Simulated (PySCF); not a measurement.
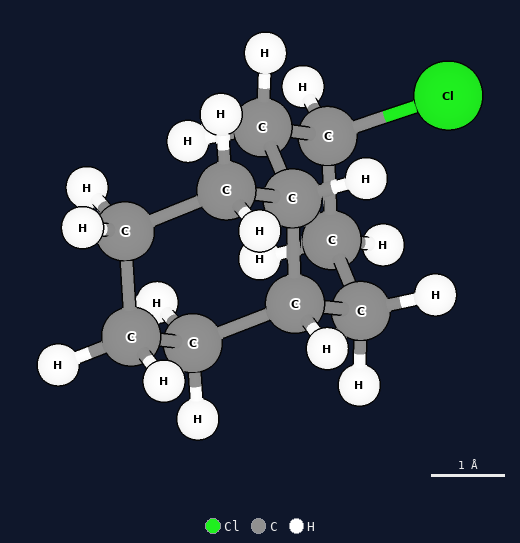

Fig. 1: The structure (ball-and-stick view, seen at a tilt). Bond lengths as drawn: C–C 1.52 to 1.53 Å, C–Cl 1.80 Å and C–H 1.09 to 1.10 Å.

# NMR shielding calculation of C10H17Cl

System: C10H17Cl, SMILES Cl[C@H]1CC[C@@H]2CCCC[C@@H]2C1.
Method: GIAO CAM-B3LYP/6-31G* NMR shielding, non-relativistic, gas phase (PySCF 2.14.0).

The geometry comes from this level: GFN2-xTB. Figures and captions count atoms from 1; the log counts them from 0 in places.

### Log
```
coarse grid: 23024 points
cycle   1  E = -851.3085258289  dE =  1.900e+00  |g| = 4.442e-01  |ddm| = 4.618e+00
cycle   2  E = -851.3325861897  dE = -2.406e-02  |g| = 3.779e-01  |ddm| = 9.144e-01
cycle   3  E = -851.3680070728  dE = -3.542e-02  |g| = 4.830e-02  |ddm| = 4.326e-01
cycle   4  E = -851.3685481421  dE = -5.411e-04  |g| = 2.075e-02  |ddm| = 7.385e-02
cycle   5  E = -851.3686563873  dE = -1.082e-04  |g| = 4.272e-03  |ddm| = 2.609e-02
cycle   6  E = -851.3686609692  dE = -4.582e-06  |g| = 1.058e-03  |ddm| = 6.350e-03
final grid: 215152 points
cycle   7  E = -851.2776365699  dE = -4.988e-05  |g| = 6.103e-03  |ddm| = 2.890e-02
cycle   8  E = -851.2776370512  dE = -4.812e-07  |g| = 6.210e-03  |ddm| = 1.407e-02
cycle   9  E = -851.2776467933  dE = -9.742e-06  |g| = 4.477e-04  |ddm| = 6.862e-03
cycle  10  E = -851.2776468353  dE = -4.191e-08  |g| = 2.026e-04  |ddm| = 7.267e-04
cycle  11  E = -851.2776468451  dE = -9.883e-09  |g| = 5.299e-05  |ddm| = 2.680e-04
cycle  12  E = -851.2776468459  dE = -7.151e-10  |g| = 8.526e-06  |ddm| = 7.047e-05
```

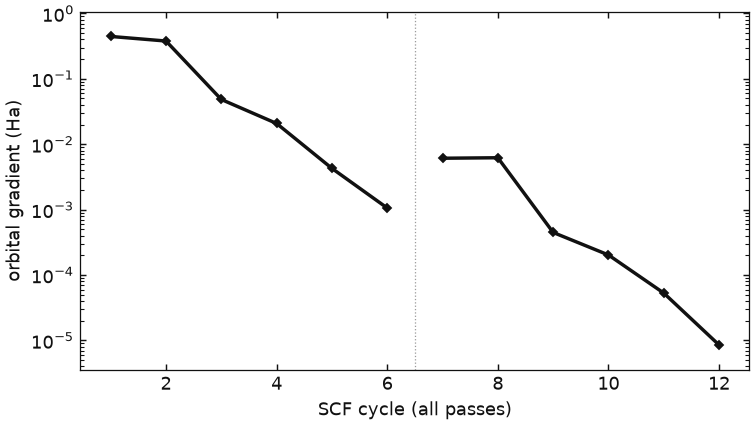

Fig. 2: Convergence of the self-consistent field: orbital gradient against the SCF cycle. The dotted line marks the change from a coarse to the final integration grid. The first 6 cycles use a coarse grid, the final grid takes over at cycle 7, and the field converges after 12 cycles in all.

```
converged SCF energy = -851.2776468459

GIAO shielding tensors (ppm)
atom      isotropic    diamagn.    paramagn.     s11        s22        s33       span
  0 Cl     841.350    1145.909    -304.559    620.518    831.877   1071.654    451.136
  1 C      137.130     241.103    -103.972    108.461    132.251    170.679     62.218
  2 C      165.697     243.610     -77.912    151.058    166.823    179.211     28.153
  3 C      167.982     242.538     -74.557    154.526    167.608    181.811     27.284
  4 C      159.317     238.669     -79.352    150.981    159.820    167.151     16.170
  5 C      168.786     245.122     -76.336    157.324    170.200    178.834     21.511
  6 C      167.404     241.687     -74.283    166.088    167.697    168.426      2.338
  7 C      172.466     242.386     -69.921    166.251    172.997    178.149     11.899
  8 C      162.828     242.296     -79.468    154.886    162.812    170.786     15.900
  9 C      165.544     238.878     -73.334    160.668    166.607    169.358      8.691
 10 C      161.549     246.041     -84.493    148.582    160.362    175.702     27.121
 11 H       28.078      28.347      -0.269     23.095     27.313     33.827     10.732
 12 H       30.613      30.419       0.195     26.575     29.640     35.625      9.050
 13 H       30.730      28.999       1.731     25.944     28.977     37.269     11.325
 14 H       30.042      29.635       0.407     25.934     29.643     34.549      8.615
 15 H       31.113      29.719       1.394     26.285     29.527     37.528     11.243
 16 H       30.605      31.028      -0.423     26.636     29.766     35.414      8.778
 17 H       30.711      32.503      -1.792     27.035     31.509     33.588      6.553
 18 H       31.101      30.713       0.388     25.597     30.484     37.222     11.624
 19 H       30.622      28.734       1.889     25.786     28.580     37.501     11.715
 20 H       31.021      29.849       1.171     27.276     28.948     36.837      9.561
 21 H       30.932      28.615       2.316     25.914     28.750     38.132     12.218
 22 H       30.963      30.443       0.519     27.377     29.992     35.519      8.143
 23 H       30.895      29.692       1.203     26.170     29.761     36.754     10.584
 24 H       30.759      30.213       0.546     26.547     29.130     36.601     10.054
 25 H       29.868      30.220      -0.351     24.698     30.850     34.057      9.359
 26 H       30.829      30.669       0.160     25.451     30.889     36.146     10.695
 27 H       30.288      32.326      -2.038     26.387     30.526     33.951      7.564
```

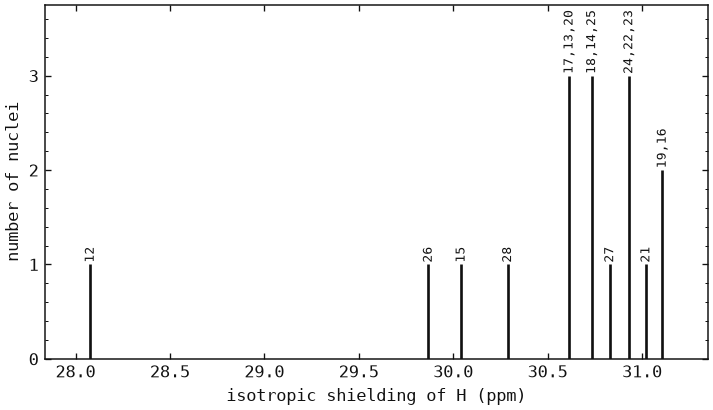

Fig. 3: Isotropic shieldings of the hydrogen nuclei in this fixed geometry, labelled by atom number; shielding grows to the right, so chemical shift grows to the left. The least shielded is H12 (28.1 ppm), the most shielded H16 (31.1 ppm).

The run was set up as follows.

### The input
```
{"job": {"xc": "CAM-B3LYP", "basis": "6-31G*", "kind": "nmr", "pop": false}, "charge": 0, "multiplicity": 1}
Cl     3.472418     0.542640     0.558113
C      2.295507     0.097309    -0.725335
C      1.905959    -1.365285    -0.572191
C      1.092812    -1.595098     0.698704
C     -0.141061    -0.691676     0.777400
C     -1.221620    -1.078584    -0.234218
C     -2.438946    -0.170570    -0.089094
C     -2.041914     1.287652    -0.292971
C     -0.956186     1.689370     0.701672
C      0.273235     0.778817     0.629367
C      1.081897     1.011408    -0.649107
H      2.834747     0.254748    -1.664205
H      1.323897    -1.653549    -1.450067
H      2.803829    -1.985905    -0.551185
H      1.731764    -1.392048     1.560586
H      0.787536    -2.642236     0.748573
H     -0.577485    -0.812144     1.776617
H     -0.839749    -1.003442    -1.252793
H     -1.514003    -2.118021    -0.067367
H     -3.203833    -0.454435    -0.815226
H     -2.864966    -0.292674     0.909717
H     -2.913050     1.932130    -0.157209
H     -1.686357     1.430548    -1.315129
H     -0.655813     2.724623     0.525062
H     -1.370233     1.632084     1.711397
H      0.927367     1.028431     1.472699
H      1.404239     2.054273    -0.688831
H      0.469110     0.818989    -1.530769
```

The first line tells a small driver script what to run in PySCF; the rest is the geometry in Å.

Launch command:
```bash
OMP_NUM_THREADS=1 python <driver script> task.json out
```

### Results in brief

| quantity | value |
| --- | --- |
| outcome | converged |
| total energy | −851.277647 hartree |
| HOMO | −9.15 eV |
| LUMO | 2.64 eV |
| dipole moment | 2.15 D |
| isotropic shielding, Cl | 841.3 ppm |
| isotropic shielding, C | 137.1 to 172.5 ppm |
| isotropic shielding, H | 28.1 to 31.1 ppm |
| hardware | 1 CPU thread, shared host |
| wall time | 2.1 min |
| peak memory | 1.1 GiB |

Hardware used: one thread of Intel Xeon Platinum 8488C. The machine was shared with other jobs.
